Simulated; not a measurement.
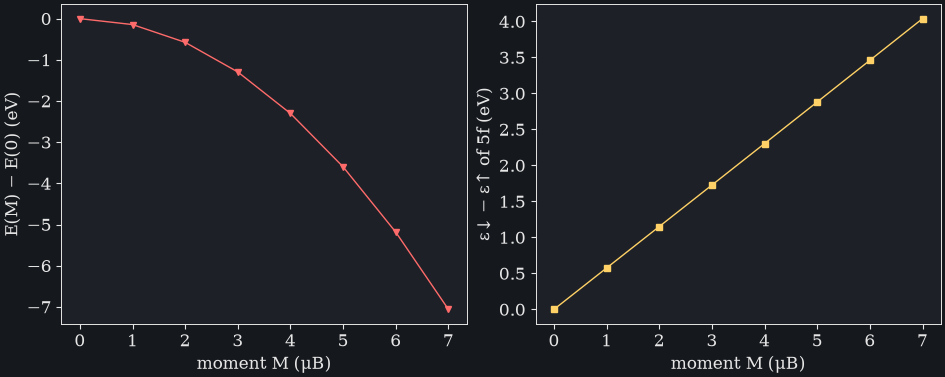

For Cm in [Rn] 5f7 6d1 7s2, the spin moment of the 5f shell is fixed at a series of values. Theory: scalar-relativistic Kohn-Sham, PBE, spin-polarised, spherical densities, finite nucleus (computed with the in-house radial solver). The plot shows the energy and the exchange splitting.

### Describe both curves.

The energy falls with the moment, to −7.06 eV at M = 7 μB, the largest moment run, in line with Hund's first rule (at fractional spins the functional's fractional-spin error adds to the fall). A fit E = −I M²/4 gives an exchange integral I of about 0.58 eV, and the exchange splitting grows nearly in proportion to M, to 4.04 eV (0.58 eV per μB).

Timing: 8 timed runs behind this took 0.47 to 0.48 s of wall time each (median 0.47 s), on one thread (processor not recorded).
